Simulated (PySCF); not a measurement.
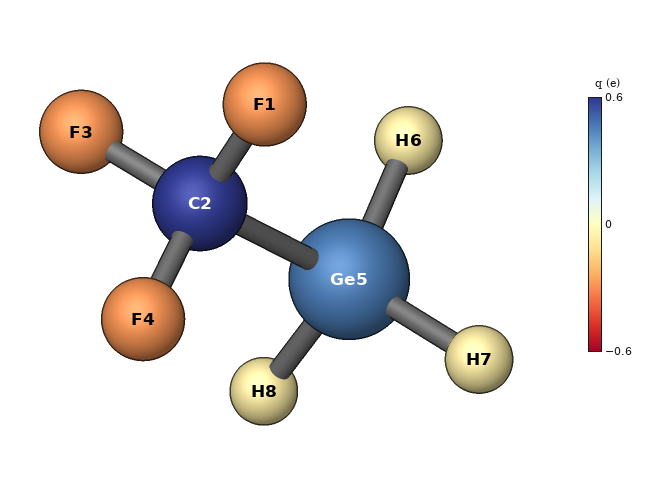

Atoms are coloured by their IAO charges. The geometry was computed by an optimisation with PBE0-D3(BJ)/def2-SVP. No frequency run is at hand to confirm it as a minimum. Level of theory: PBE0/pcSseg-1 in chloroform (IEF-PCM) (PySCF 2.14.0).

List the IAO charges.

```tsv
atom	value (e)
F1	−0.28
C2	0.58
F3	−0.28
F4	−0.28
Ge5	0.46
H6	−0.06
H7	−0.06
H8	−0.06
```

The PBE0/pcSseg-1 NMR shielding run behind this (8 atoms in its input) took 30 s on one thread (processor not recorded).
